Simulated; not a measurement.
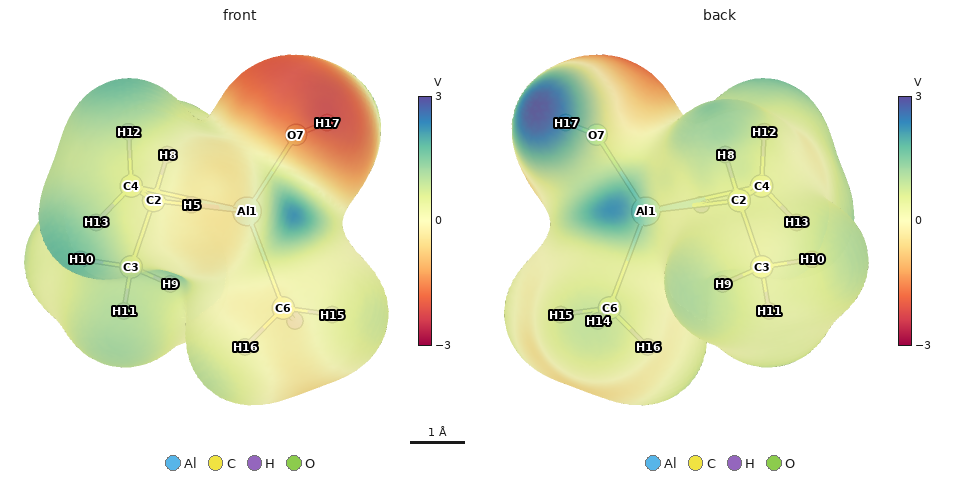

Figure. C4H11AlO. The molecular electrostatic potential painted on the density surface at 0.004 e/bohr³, seen from the front and from behind; the colour scale runs from red (negative) to blue (positive).

A transition-state structure; geometry: PBE0-D4/def2-TZVP.

Level of theory: RKS PBE0-D4/def2-TZVPP.

```xyz
17

Al    0.4575    0.9254    0.5162
C     0.5137   -0.6858   -0.8772
C    -0.5374   -1.7425   -0.6636
C     0.2643    0.4502   -1.6600
H    -0.0968    1.8288   -0.7817
C    -0.9692    0.5967    1.8109
O     2.0418    1.4834    0.8644
H     1.5552   -0.9896   -0.8003
H    -0.4139   -2.2601    0.2904
H    -0.5097   -2.5027   -1.4526
H    -1.5409   -1.3093   -0.6650
H     1.0842    0.9704   -2.1425
H    -0.6982    0.5823   -2.1437
H    -0.8271   -0.3505    2.3381
H    -0.9989    1.3932    2.5595
H    -1.9470    0.5633    1.3235
H     2.6224    1.0469    1.4836
```

### Describe the electrostatic potential map.

The most negative region (about −2.1 V) lies over O7, the most positive (about +2.7 V) over H17. O7 is a likely acceptor of a hydrogen bond.

Timing: the PBE0-D4/def2-TZVPP run behind this (17 atoms in its input) needed 5.5 s of wall time on one NVIDIA H100 GPU, with 2 threads of AMD EPYC 7R13. The host and GPU were shared, so the time is rough. The program was a development build.
